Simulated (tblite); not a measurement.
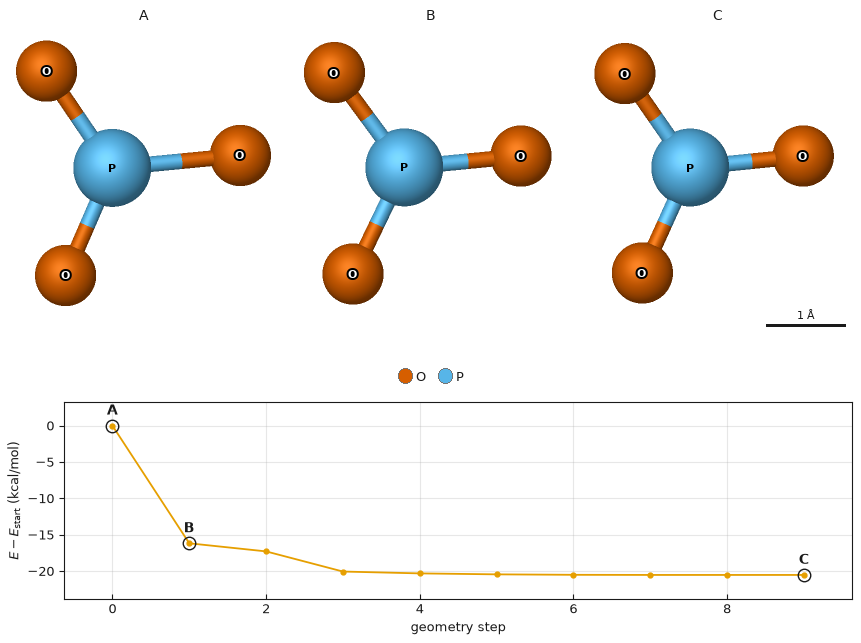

Frames of a relaxation of PO₃ (charge −1), marked on the history of the run. Style: ball-and-stick. Shown at a tilt.

Theory: tblite 0.8.0, GFN2-xTB geometry optimisation, gas phase. 

Q: What happens along the run?

A: An O atom moves most after the best rigid fit: 0.15 Å. Largest moves by element: O 0.15 Å, P 0.10 Å. Near-neighbour distances that change, for instance: O–P 1.700 → 1.482 Å, O–P 1.503 → 1.482 Å. Among the angles between lasting bonds that change: O–P–O 117.5° → 120.0°, O–P–O 122.4° → 120.0°. Over 9 geometry steps the energy falls by 20.5 kcal/mol. From step 0 to 1: an O atom moves most (0.09 Å), energy −16.2 kcal/mol. From step 1 to 9: an O atom moves most (0.07 Å), energy −4.35 kcal/mol.

The GFN2-xTB geometry optimisation behind this (4 atoms in its input) took 0.02 s of wall time on one thread of Arm Neoverse V2, with a peak memory of 0.18 GiB. The host was shared with other jobs.
